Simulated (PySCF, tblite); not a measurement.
# C6H7S−: changes of charge, part 2 of 2

tblite 0.8.0 and PySCF 2.14.0. Atoms count from 0. The steps go on from the part before.

### 9 Relaxing the molecule at PBE0-D3(BJ)/def2-SVP

This step treats C6H7S radical, labelled `C#CCC(=S)[CH]C` (the label fixes atoms and charge, not where charge and spin sit).

What the job is given:

```
{"job": {"xc": "PBE0", "basis": "def2-SVP", "d3": "d3bj", "grid": 1, "kind": "geom"}, "charge": 0, "multiplicity": 2}
C      2.712868     0.828742     0.878107
C      2.052381     0.024983     0.286406
C      1.258660    -0.948975    -0.431169
C     -0.232018    -0.711507    -0.361494
S     -1.183849    -1.871498    -1.199563
C     -0.782342     0.326185     0.304868
C     -2.232907     0.611138     0.405403
H      3.301258     1.527381     1.393617
H      1.562279    -0.950821    -1.483957
H      1.471054    -1.947193    -0.032673
H     -0.118173     1.014635     0.812136
H     -2.446800     1.600084    -0.002641
H     -2.819572    -0.131291    -0.130061
H     -2.537853     0.622940     1.452740
```

What it wrote:

```text
step   0  E = -630.21895500  max force = 0.026954
step   1  E = -630.22184277  max force = 0.003047
step   2  E = -630.22189786  max force = 0.000309
step   3  E = -630.22189882  max force = 0.000075
optimisation converged
```

Wall time 1.8 min (1 thread of Intel Xeon at 2.50GHz, shared host); peak memory 0.54 GiB.

Relaxation path:

```csv
step,energy from step 0 (eV),largest force component (eV/Å)
0,0.0000,1.3860
1,-0.0786,0.1567
2,-0.0801,0.0159
3,-0.0801,0.0039
```

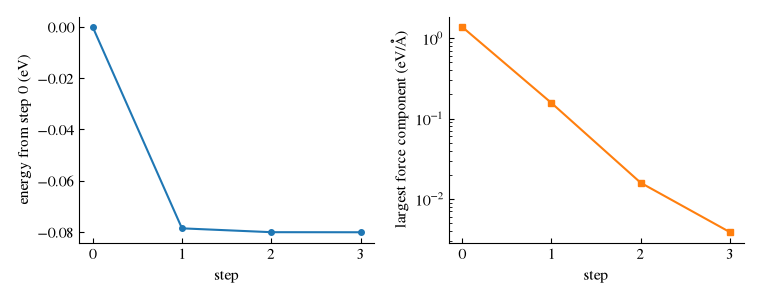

Energy and largest force along the relaxation.

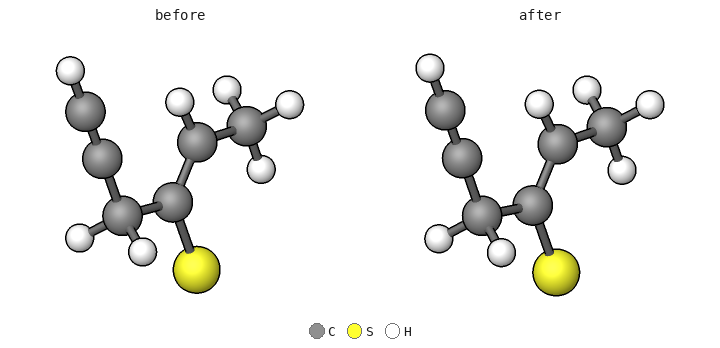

Before and after, at one scale.

Distances of close pairs at the start and the end, largest changes first:

```csv
bond,before (Å),after (Å),change (Å)
C3–C5,1.350,1.381,+0.031
C0–H7,1.049,1.074,+0.025
C3–S4,1.719,1.697,-0.022
C0–C1,1.197,1.211,+0.014
C5–H10,1.083,1.097,+0.014
C6–H13,1.091,1.104,+0.013
C6–H11,1.091,1.104,+0.013
C2–C3,1.511,1.523,+0.012
```

The next job starts from the end point, and lists it.

```csv
at the end point,value
point group (found at 0.08 Å tolerance),Cs
"rotational constants (GHz, main isotopes)","3.352, 1.411, 1.005"
dipole moment (D),2.15
⟨S²⟩,0.778
```

### 10 Single point (C6H7S−): CAM-B3LYP-D3(BJ)/ma-def2-SVP

Geometry: PBE0-D3(BJ)/def2-SVP, that of another charge or spin state.

What the job is given:

```
{"job": {"kind": "sp", "xc": "CAM-B3LYP", "basis": "ma-def2-SVP", "d3": "d3bj", "grid": 2}, "charge": -1, "multiplicity": 1}
C      2.723837     0.866298     0.898062
C      2.061934     0.049437     0.296602
C      1.272172    -0.936324    -0.427811
C     -0.239822    -0.752461    -0.395160
S     -1.168260    -1.897707    -1.234551
C     -0.808018     0.304375     0.288935
C     -2.252623     0.600140     0.402566
H      3.320563     1.585274     1.428147
H      1.589231    -0.955492    -1.484241
H      1.500232    -1.944109    -0.041458
H     -0.115091     0.987295     0.795657
H     -2.467408     1.606796     0.004524
H     -2.859579    -0.141012    -0.133913
H     -2.554082     0.622599     1.463900
```

What it wrote:

```text
coarse grid: 12480 points
cycle   1  E = -630.4230421893  dE =  8.456e-01  |g| = 4.720e-01  |ddm| = 6.877e+00
cycle   2  E = -630.4628773369  dE = -3.984e-02  |g| = 3.895e-01  |ddm| = 1.055e+01
cycle   3  E = -630.5079343326  dE = -4.506e-02  |g| = 4.077e-02  |ddm| = 6.522e+00
cycle   4  E = -630.5082885792  dE = -3.542e-04  |g| = 2.442e-02  |ddm| = 2.839e-01
cycle   5  E = -630.5084293281  dE = -1.407e-04  |g| = 1.115e-02  |ddm| = 1.214e-01
cycle   6  E = -630.5084601127  dE = -3.078e-05  |g| = 2.636e-03  |ddm| = 4.319e-02
cycle   7  E = -630.5084621638  dE = -2.051e-06  |g| = 7.510e-04  |ddm| = 1.635e-02
final grid: 116600 points
cycle   8  E = -630.5957054417  dE = -2.575e-05  |g| = 2.780e-03  |ddm| = 8.607e-02
cycle   9  E = -630.5957057307  dE = -2.890e-07  |g| = 2.681e-03  |ddm| = 2.801e-02
cycle  10  E = -630.5957076313  dE = -1.901e-06  |g| = 3.359e-04  |ddm| = 8.036e-03
cycle  11  E = -630.5957076577  dE = -2.640e-08  |g| = 1.660e-04  |ddm| = 1.986e-03
cycle  12  E = -630.5957076640  dE = -6.352e-09  |g| = 7.197e-05  |ddm| = 1.962e-03
converged SCF energy = -630.5957076640
```

Wall time 22 s (1 thread of Intel Xeon at 2.50GHz, shared host); peak memory 0.65 GiB.

### 11 Single point (C₆H₇S radical, C#CCC(=S)[CH]C): CAM-B3LYP-D3(BJ)/ma-def2-SVP

Geometry: PBE0-D3(BJ)/def2-SVP.

The job, as its differences from that of step 10:

```diff
@@ -1,2 +1,2 @@
-{"job": {"kind": "sp", "xc": "CAM-B3LYP", "basis": "ma-def2-SVP", "d3": "d3bj", "grid": 2}, "charge": -1, "multiplicity": 1}
+{"job": {"kind": "sp", "xc": "CAM-B3LYP", "basis": "ma-def2-SVP", "d3": "d3bj", "grid": 2}, "charge": 0, "multiplicity": 2}
 C      2.723837     0.866298     0.898062
```

What it wrote:

```text
final grid: 116600 points
cycle   1  E = -630.5025781580  dE = -2.463e-02  |g| = 1.716e-01  |ddm| = 2.653e+00
cycle   2  E = -630.5056657209  dE = -3.088e-03  |g| = 1.632e-01  |ddm| = 1.141e+00
cycle   3  E = -630.5192192358  dE = -1.355e-02  |g| = 4.918e-02  |ddm| = 3.829e-01
cycle   4  E = -630.5204781743  dE = -1.259e-03  |g| = 7.870e-03  |ddm| = 9.406e-02
cycle   5  E = -630.5206217837  dE = -1.436e-04  |g| = 5.518e-03  |ddm| = 5.750e-02
cycle   6  E = -630.5206886542  dE = -6.687e-05  |g| = 2.526e-03  |ddm| = 3.170e-02
cycle   7  E = -630.5207047915  dE = -1.614e-05  |g| = 1.210e-03  |ddm| = 1.546e-02
cycle   8  E = -630.5207074364  dE = -2.645e-06  |g| = 3.599e-04  |ddm| = 9.555e-03
cycle   9  E = -630.5207078245  dE = -3.881e-07  |g| = 2.183e-04  |ddm| = 2.866e-03
cycle  10  E = -630.5207079721  dE = -1.475e-07  |g| = 1.348e-04  |ddm| = 1.093e-03
cycle  11  E = -630.5207080214  dE = -4.933e-08  |g| = 6.687e-05  |ddm| = 1.027e-03
cycle  12  E = -630.5207080396  dE = -1.823e-08  |g| = 2.894e-05  |ddm| = 6.680e-04
cycle  13  E = -630.5207080414  dE = -1.762e-09  |g| = 1.880e-05  |ddm| = 2.448e-04
converged SCF energy = -630.5207080414
```

Run time: 71 s. Hardware: 1 thread of Intel Xeon at 2.50GHz, shared host; peak memory 0.77 GiB.

### 12 Single point (C6H7S−): CAM-B3LYP-D3(BJ)/ma-def2-SVP in N,N-dimethylformamide

Geometry: PBE0-D3(BJ)/def2-SVP.

What the job is given:

```
{"job": {"kind": "sp", "xc": "CAM-B3LYP", "basis": "ma-def2-SVP", "d3": "d3bj", "grid": 2, "solvent": "N,N-dimethylformamide"}, "charge": -1, "multiplicity": 1}
C      2.817953     0.815504     0.885068
C      2.087926     0.038141     0.302142
C      1.236863    -0.911665    -0.405585
C     -0.281566    -0.713225    -0.365845
S     -1.143209    -1.931975    -1.244947
C     -0.797402     0.343729     0.316992
C     -2.260749     0.621218     0.413895
H      3.441882     1.514663     1.406464
H      1.533299    -0.942552    -1.468869
H      1.441047    -1.930252    -0.031228
H     -0.107635     1.028944     0.824659
H     -2.537518     1.608940    -0.006343
H     -2.795698    -0.161366    -0.149852
H     -2.628850     0.615644     1.459500
```

What it wrote:

```text
final grid: 116600 points
cycle   1  E = -630.6898388400  dE = -4.452e-03  |g| = 4.858e-02  |ddm| = 4.490e+00
cycle   2  E = -630.6899005018  dE = -6.166e-05  |g| = 5.417e-02  |ddm| = 6.923e-01
cycle   3  E = -630.6906721669  dE = -7.717e-04  |g| = 1.104e-02  |ddm| = 9.180e-02
cycle   4  E = -630.6907104877  dE = -3.832e-05  |g| = 3.497e-03  |ddm| = 4.862e-02
cycle   5  E = -630.6907187115  dE = -8.224e-06  |g| = 1.271e-03  |ddm| = 3.409e-02
cycle   6  E = -630.6907194270  dE = -7.155e-07  |g| = 6.329e-04  |ddm| = 6.262e-03
cycle   7  E = -630.6907195718  dE = -1.448e-07  |g| = 1.281e-04  |ddm| = 4.740e-03
cycle   8  E = -630.6907195868  dE = -1.501e-08  |g| = 6.221e-05  |ddm| = 2.909e-03
cycle   9  E = -630.6907195882  dE = -1.372e-09  |g| = 1.472e-05  |ddm| = 2.745e-04
converged SCF energy = -630.6907195882
```

Wall time 31 s (1 thread of Intel Xeon at 2.50GHz, shared host); peak memory 0.76 GiB.

### 13 Single point (C6H7S radical, C#CCC(=S)[CH]C): CAM-B3LYP-D3(BJ)/ma-def2-SVP in N,N-dimethylformamide

Geometry: PBE0-D3(BJ)/def2-SVP.

What the job is given:

```
{"job": {"kind": "sp", "xc": "CAM-B3LYP", "basis": "ma-def2-SVP", "d3": "d3bj", "grid": 2, "solvent": "N,N-dimethylformamide"}, "charge": 0, "multiplicity": 2}
C      2.723837     0.866298     0.898062
C      2.061934     0.049437     0.296602
C      1.272172    -0.936324    -0.427811
C     -0.239822    -0.752461    -0.395160
S     -1.168260    -1.897707    -1.234551
C     -0.808018     0.304375     0.288935
C     -2.252623     0.600140     0.402566
H      3.320563     1.585274     1.428147
H      1.589231    -0.955492    -1.484241
H      1.500232    -1.944109    -0.041458
H     -0.115091     0.987295     0.795657
H     -2.467408     1.606796     0.004524
H     -2.859579    -0.141012    -0.133913
H     -2.554082     0.622599     1.463900
```

What it wrote:

```text
final grid: 116600 points
cycle   1  E = -630.5277908165  dE = -8.346e-04  |g| = 1.202e-02  |ddm| = 3.329e-01
cycle   2  E = -630.5278815425  dE = -9.073e-05  |g| = 9.279e-03  |ddm| = 1.092e-01
cycle   3  E = -630.5279447116  dE = -6.317e-05  |g| = 3.417e-03  |ddm| = 2.690e-02
cycle   4  E = -630.5279615204  dE = -1.681e-05  |g| = 1.862e-03  |ddm| = 1.912e-02
cycle   5  E = -630.5279683777  dE = -6.857e-06  |g| = 1.049e-03  |ddm| = 9.443e-03
cycle   6  E = -630.5279713307  dE = -2.953e-06  |g| = 5.422e-04  |ddm| = 5.836e-03
cycle   7  E = -630.5279723079  dE = -9.772e-07  |g| = 1.847e-04  |ddm| = 4.338e-03
cycle   8  E = -630.5279723876  dE = -7.970e-08  |g| = 9.248e-05  |ddm| = 1.433e-03
cycle   9  E = -630.5279724003  dE = -1.275e-08  |g| = 3.521e-05  |ddm| = 5.843e-04
cycle  10  E = -630.5279724049  dE = -4.606e-09  |g| = 2.441e-05  |ddm| = 2.621e-04
converged SCF energy = -630.5279724049
```

Run time: 47 s. Hardware: 1 thread of Intel Xeon at 2.50GHz, shared host; peak memory 0.74 GiB.

### 14 Changes of charge: CAM-B3LYP-D3(BJ)/ma-def2-SVP

This step combines the energies above: geometries from PBE0-D3(BJ)/def2-SVP, zero-point and thermal terms from GFN2-xTB.

What the job is given:

```
{"job": {"kind": "rx", "dirs": [1], "geom": {"xc": "PBE0", "basis": "def2-SVP", "d3": "d3bj", "grid": 1}, "level": {"xc": "CAM-B3LYP", "basis": "ma-def2-SVP", "d3": "d3bj", "solvents": ["N,N-dimethylformamide"]}}, "charge": -1, "multiplicity": 1}
C      2.817953     0.815504     0.885068
C      2.087926     0.038141     0.302142
C      1.236863    -0.911665    -0.405585
C     -0.281566    -0.713225    -0.365845
S     -1.143209    -1.931975    -1.244947
C     -0.797402     0.343729     0.316992
C     -2.260749     0.621218     0.413895
H      3.441882     1.514663     1.406464
H      1.533299    -0.942552    -1.468869
H      1.441047    -1.930252    -0.031228
H     -0.107635     1.028944     0.824659
H     -2.537518     1.608940    -0.006343
H     -2.795698    -0.161366    -0.149852
H     -2.628850     0.615644     1.459500
```

Output (the driver's rows laid out field by field):

```text
ionisation and electron attachment, CAM-B3LYP-D3(BJ)/ma-def2-SVP // PBE0-D3(BJ)/def2-SVP

row 1
  change                  oxidation
  charge                  0
  multiplicity            2
  vertical_ev             2.2373
  vertical_s2             0.783
  formula                 C6H7S
  smiles                  C#CCC(=S)[CH]C
  kept                    yes
  pieces                  1
  point_group             Cs
  adiabatic_electronic_ev 2.1398
  adiabatic_ev            2.1554
  free_energy_ev          2.1417
  s2                      0.785
  bonds_moved             3 4 1.732 1.697; 3 5 1.36 1.381; 5 6 1.493 1.479; 2 3 1.532 1.523
  spin_on                 4 S 0.694; 5 C 0.459; 3 C -0.158
  charge_moved            4 S 0.581; 5 C 0.202
  vertical_back_ev        2.0408
  relaxation_parent_ev    0.099
  relaxation_ion_ev       0.0975
  reorganisation_ev       0.1965
  solution                solvent N,N-dimethylformamide, absolute_potential_v 4.4305, solvation_parent_kj -239.91, solvation_ion_kj -19.07
```

Wall time 8.8 min (1 thread of Intel Xeon at 2.50GHz, shared host); peak memory 0.74 GiB.

Energy taken up on oxidation, or given off on reduction (eV; adiabatic with zero-point energy):

```csv
change,product,vertical,adiabatic,free energy,reorganisation,⟨S²⟩
oxidation (multiplicity 2),C#CCC(=S)[CH]C,2.24,2.16,2.14,0.20,0.79
```

On oxidation to multiplicity 2 charge changes most on S4 (+0.58 e), C5 (+0.20 e); the spin sits on S4 (0.69), C5 (0.46), C3 (-0.16); the bond C3–S4 goes from 1.732 to 1.697 Å; the absolute potential is 4.43 V in N,N-dimethylformamide.

### 15 Summary of results

This closing draws on all 2 parts.

| quantity | value |
| --- | --- |
| strongest single infrared mode (GFN2-xTB) | 2918 cm⁻¹, 117 km/mol |
| zero-point energy (GFN2-xTB) | 65.5 kcal/mol |
| point group | Cs |
| rotational constants (main isotopes) | 3.28, 1.39, 0.99 GHz |
| energy to remove an electron (CAM-B3LYP-D3(BJ)/ma-def2-SVP) | vertical 2.24 eV, adiabatic 2.16 eV |

**Reading.** The lowest mode is slightly imaginary (9i cm⁻¹), a soft motion within the noise of the Hessian, so the minimum is not strictly shown. Unscaled tight-binding wavenumbers are off by several per cent, some by more. Its intensities can rank the bands wrongly. Relaxing lowered the energy by 0.081 eV in 3 steps; the close pair that moved most is C0–H7, from 1.050 to 1.072 Å (PBE0/def2-SVP). At CAM-B3LYP-D3(BJ)/ma-def2-SVP, relaxation with the zero-point term after oxidation moves the energy taken up from 2.24 eV (vertical) to 2.16 eV (adiabatic, with zero-point energy).
